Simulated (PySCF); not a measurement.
## Excited-state calculation of C3H9SSi (charge +1)

System: C3H9SSi, charge +1, SMILES C[Si+](C)CS.
Method: TDDFT B3LYP/def2-SVPD, vertical, gas phase, core orbitals frozen in the response (PySCF 2.14.0).

The geometry comes from this level: GFN2-xTB. It belongs to a series of runs on one base structure; here: H on C replaced by SH.

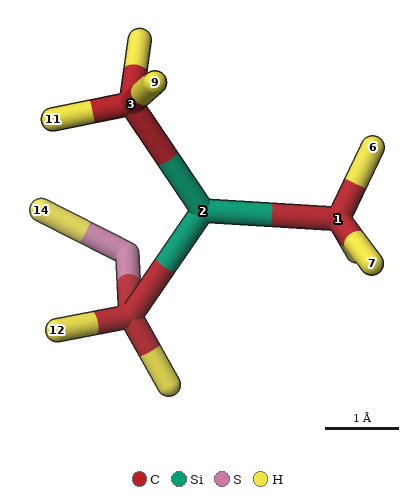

*The structure as given in the input (stick view, seen at a tilt; atoms are numbered from 1 in the order of the input).*

**The input**
```
{"job": {"kind": "uv", "xc": "B3LYP", "basis": "def2-SVPD", "nstates": 8, "ntriplets": 3}, "charge": 1, "multiplicity": 1}
C     -1.453691    -1.438963     0.548537
Si    -0.304881    -0.017820     0.103675
C     -0.576729     1.819317     0.420873
C      1.391204    -0.511565    -0.553364
S      2.000961    -0.586123     1.204615
H     -2.222434    -1.126856     1.254945
H     -1.963293    -1.831117    -0.331848
H     -0.903828    -2.265123     1.001995
H     -1.499284     2.160143    -0.046179
H     -0.665760     2.032589     1.486314
H      0.233393     2.433514     0.024047
H      1.981415     0.187572    -1.134590
H      1.484808    -1.507127    -0.977385
H      2.497441     0.651087     1.256224
```

The first line tells a small driver script what to run in PySCF; the rest is the geometry in Å.

Run as:
```bash
OMP_NUM_THREADS=1 python <driver script> task.json out
```

**The program's output**
```
coarse grid: 12088 points
cycle   1  E = -806.7617329054  dE =  4.112e-01  |g| = 4.699e-01  |ddm| = 4.639e+00
cycle   2  E = -806.7415127948  dE =  2.022e-02  |g| = 5.358e-01  |ddm| = 1.539e+00
cycle   3  E = -806.8242707469  dE = -8.276e-02  |g| = 3.860e-02  |ddm| = 8.496e-01
cycle   4  E = -806.8245417494  dE = -2.710e-04  |g| = 2.490e-02  |ddm| = 1.031e-01
cycle   5  E = -806.8247292457  dE = -1.875e-04  |g| = 6.008e-03  |ddm| = 4.321e-02
cycle   6  E = -806.8247405396  dE = -1.129e-05  |g| = 1.092e-03  |ddm| = 1.020e-02
cycle   7  E = -806.8247408404  dE = -3.007e-07  |g| = 5.249e-04  |ddm| = 2.293e-03
final grid: 105648 points
cycle   8  E = -806.9199199748  dE = -2.542e-05  |g| = 4.905e-03  |ddm| = 5.663e-02
cycle   9  E = -806.9199168350  dE =  3.140e-06  |g| = 5.965e-03  |ddm| = 1.264e-02
cycle  10  E = -806.9199262496  dE = -9.415e-06  |g| = 4.734e-04  |ddm| = 6.986e-03
cycle  11  E = -806.9199263243  dE = -7.471e-08  |g| = 1.392e-04  |ddm| = 9.684e-04
cycle  12  E = -806.9199263296  dE = -5.261e-09  |g| = 4.484e-05  |ddm| = 2.278e-04
cycle  13  E = -806.9199263301  dE = -5.607e-10  |g| = 1.209e-05  |ddm| = 7.444e-05
```

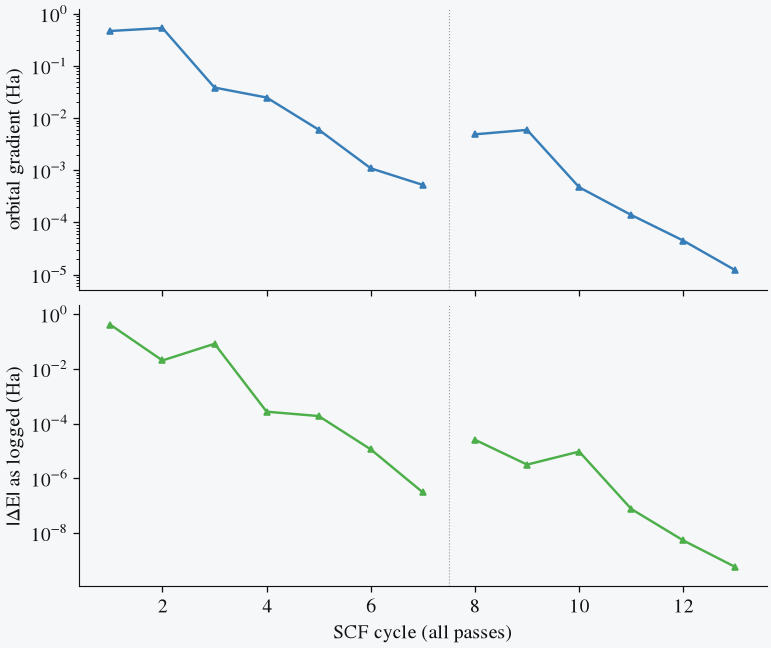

*Convergence of the self-consistent field: orbital gradient and size of the energy change against the SCF cycle. The dotted line marks the change from a coarse to the final integration grid.*

The first 7 cycles use a coarse grid, the final grid takes over at cycle 8, and the field converges after 13 cycles in all.

```
converged SCF energy = -806.9199263301

Static polarisability (au): isotropic 79.060, principal 65.827 77.413 93.940

Singlet excitations
state   eV       nm        f      main configurations
  1   4.9173    252.1   0.16334   H->L 0.95
  2   6.0658    204.4   0.01143   H->L+1 0.85, H->L+2 0.09
  3   6.1682    201.0   0.00028   H-1->L 0.95
  4   6.2170    199.4   0.00273   H-2->L 0.99
  5   6.8775    180.3   0.00531   H->L+2 0.88
  6   6.9489    178.4   0.01461   H->L+3 0.71, H-3->L 0.24
  7   7.0616    175.6   0.01093   H-3->L 0.70, H->L+3 0.26
  8   7.8627    157.7   0.00348   H-4->L 0.98

Triplet excitations (Tamm-Dancoff, eV): 3.7890 5.5214 5.8182
```

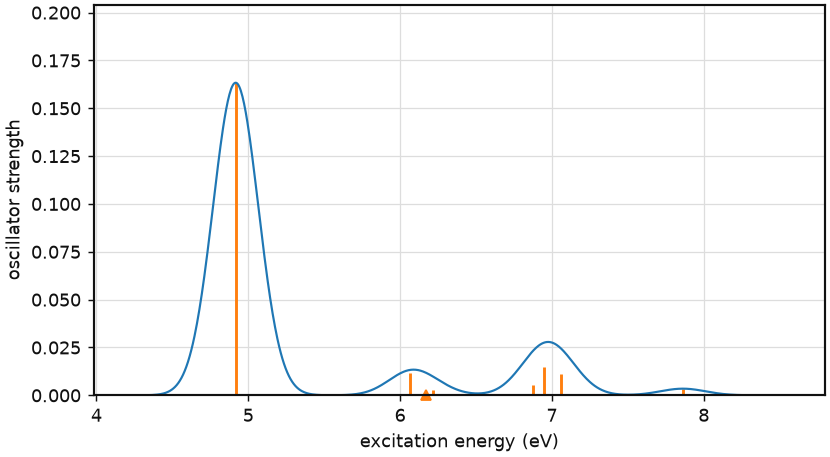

*Computed excitations as sticks (degenerate states added up, dark ones marked on the axis), with a Gaussian envelope of 0.35 eV full width at half maximum, scaled to the tallest.*

Of the 8 states the lowest lies at 4.92 eV (f = 0.163); the strongest line is at 4.92 eV, or 252 nm (f = 0.163).

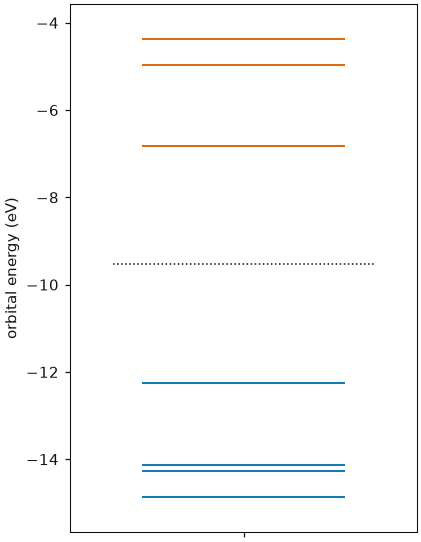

*Orbital energies near the frontier; the dotted line parts filled from empty levels, and levels within 0.02 eV of each other stand side by side.*

Highest filled −12.24 eV, lowest empty −6.83 eV, 5.41 eV apart.

**Summary**

```json
{"quantity": "outcome", "value": "converged"}
{"quantity": "total energy", "value": "−806.919926 hartree"}
{"quantity": "HOMO", "value": "−12.24 eV"}
{"quantity": "LUMO", "value": "−6.83 eV"}
{"quantity": "mean polarisability", "value": "79.06 a.u."}
{"quantity": "lowest singlet excitation", "value": "4.92 eV"}
{"quantity": "hardware", "value": "1 CPU thread, shared host"}
{"quantity": "wall time", "value": "36 s"}
{"quantity": "peak memory", "value": "0.73 GiB"}
```

Hardware used: one thread of Arm Neoverse N1. The machine was shared with other jobs.
